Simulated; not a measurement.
# Counting the atoms in a cell of ScBr₃

ScBr₃ (space group Pm3̄m, No. 221), a = 5.303 Å. The picture shows the structure after relaxing cell and atoms with PBE.

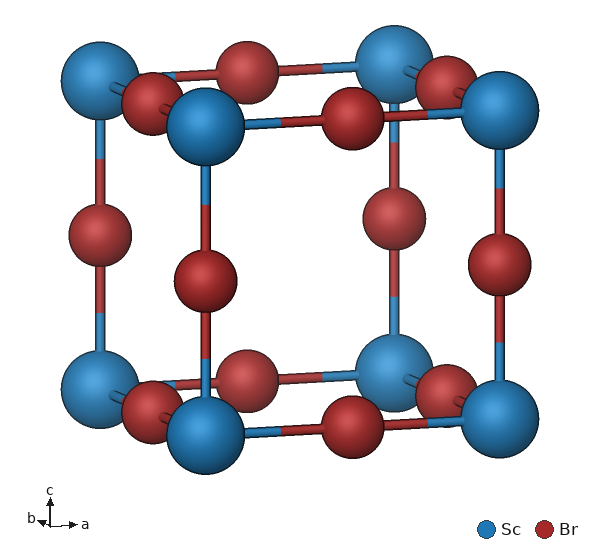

The picture shows more atoms than one cell owns: a corner is shared by eight cells, an edge by four and a face by two. That gives:

| element | place | drawn | share of each | atoms |
| --- | --- | --- | --- | --- |
| Sc | at a corner | 8 | 1/8 | 1 |
| Br | on an edge | 12 | 1/4 | 3 |

So the cell holds 1 Sc and 3 Br, which is one formula unit of ScBr₃.

Its volume is 149.10 Å³ and the atoms in it weigh 284.67 u, so the density is 284.67 × 1.6605 / 149.10 = 3.17 g/cm³.

The structure was constructed for the calculation and doesn't come from an experiment.

Cost of the run (cell relaxation, PBE, ScBr3, 4 atoms, k-mesh 6×6×6, cutoff 420 eV): 3 s of wall time on 4 threads of Arm Neoverse V2, shared host.
